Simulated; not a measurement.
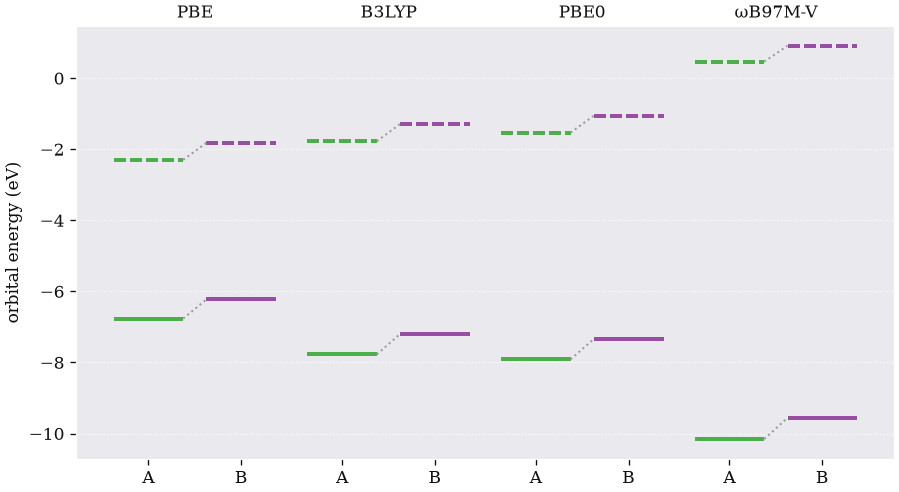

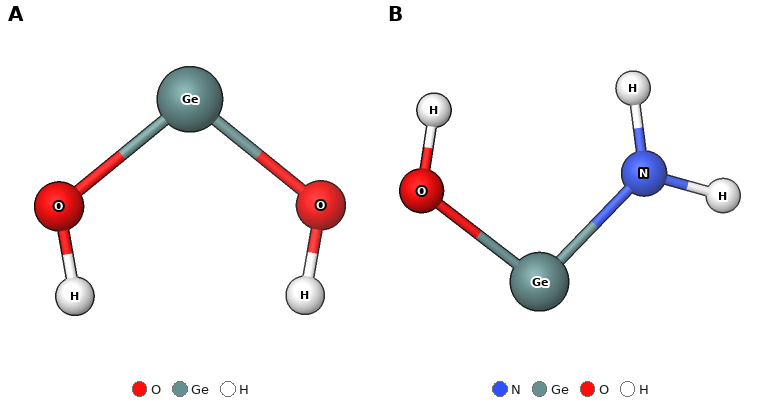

One change: A, GeH₂O₂ (SMILES [OH][Ge][OH]), becomes B, GeNH₃O (SMILES [NH2][Ge][OH]). OH on Ge is replaced by NH₂. HOMO (solid) and LUMO (dashed) computed in def2-TZVPP at PBE0-D4/def2-TZVP geometries, both minima by their frequencies, gas phase. Empty levels above zero depend strongly on the basis.

### What does the change do to HOMO and LUMO?

PBE: the HOMO rises by 0.54 eV, the LUMO rises by 0.48 eV, and the separation goes from 4.47 to 4.41 eV. B3LYP: the HOMO rises by 0.58 eV, the LUMO rises by 0.49 eV, and the separation goes from 6.00 to 5.91 eV. PBE0: the HOMO rises by 0.57 eV, the LUMO rises by 0.47 eV, and the separation goes from 6.38 to 6.28 eV. ωB97M-V: the HOMO rises by 0.60 eV, the LUMO rises by 0.44 eV, and the separation goes from 10.62 to 10.47 eV.

### Do the functionals agree on the effect?

They agree on the direction for both levels; the HOMO shift lies between 0.54 and 0.60 eV and the LUMO shift between 0.44 and 0.49 eV, while the separations themselves differ by up to 6.2 eV between functionals.
